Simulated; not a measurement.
The input:

```
crystal:
  lattice:
    - [2.746351, 4.741039, 0.010949]
    - [-2.733032, 4.733349, 0.001609]
    - [0.003189, -3.152204, 4.451459]
  atoms:
    - { symbol: Co, position: [0.009222, 0.992691, 0.514238], spin: 3.0 }
    - { symbol: Co, position: [0.522305, 0.997746, 0.524548], spin: 3.0 }
    - { symbol: Co, position: [0.990913, 0.502532, 0.490762], spin: -3.0 }
    - { symbol: Se, position: [0.287071, 0.275057, 0.838987], spin: 0.0 }
    - { symbol: Se, position: [0.721716, 0.699419, 0.143426], spin: 0.0 }
    - { symbol: Sn, position: [0.535469, 0.48527, 0.487423], spin: 0.0 }
    - { symbol: Sn, position: [0.002432, 0.978778, 0.995055], spin: 0.0 }
kpoints:
  mp_grid: { grid: [4, 4, 4], shift: [0.0, 0.0, 0.5] }
magnetization:
  spin_polarized: true
scf:
  occupations: { method: cold, width: 0.1799 }
  lower_state_search: "off"
  max_iter: 200
hamiltonian:
  pseudopotentials: { kind: paw }
  xc: r2scan
  hubbard:
    projectors: all-electron-ortho-atomic
    sites: [{ species: Co, l: d, u_eff: 5.89 }]
    double_counting: amf
basis:
  ecutwfc: 500
  fft_grid_basis: typed
output:
  forces: true
  stress: true
  eigenvalues: true
  bader: true
  populations: true
  elf: true
  write_potential: true
  volumetric_format: npy
  dos:
    e_range: [-12, 8]
    de: 0.05
    projected: { site_lists: { Co: [Co], Se: [Se], Sn: [Sn] } }
checkpoint:
  read: saved_state
```

What Bader charges does it give?

The Bader charges are Sn from +0.32 to +0.40 e, Co +0.26 e and Se −0.74 e. Summed over the cell, Co gives up most (0.8 e) and Se takes most (1.5 e). Se has the largest basins, 20.4 Å³ on average, and Co the smallest, 11.5 Å³.

This magnetic state lies 18 meV an atom above the lowest one found. The structure was built from a prototype or by substitution, so it need not be a known phase. The atoms aren't at rest in this cell (largest force 4.8 eV/Å), so the relaxed material can differ. Some starting moments didn't survive the run. The cell is at 24 GPa in this functional.

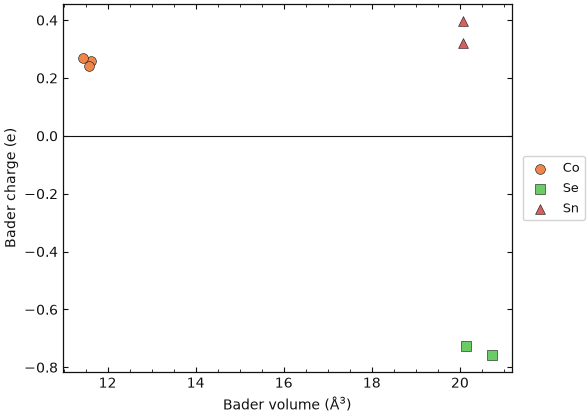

Bader charges of the atoms (positive: electrons lost), against the volumes of their basins.

The run behind this (7 atoms in its input) needed 14 min of wall time on one thread (processor not recorded). The program was a development build.
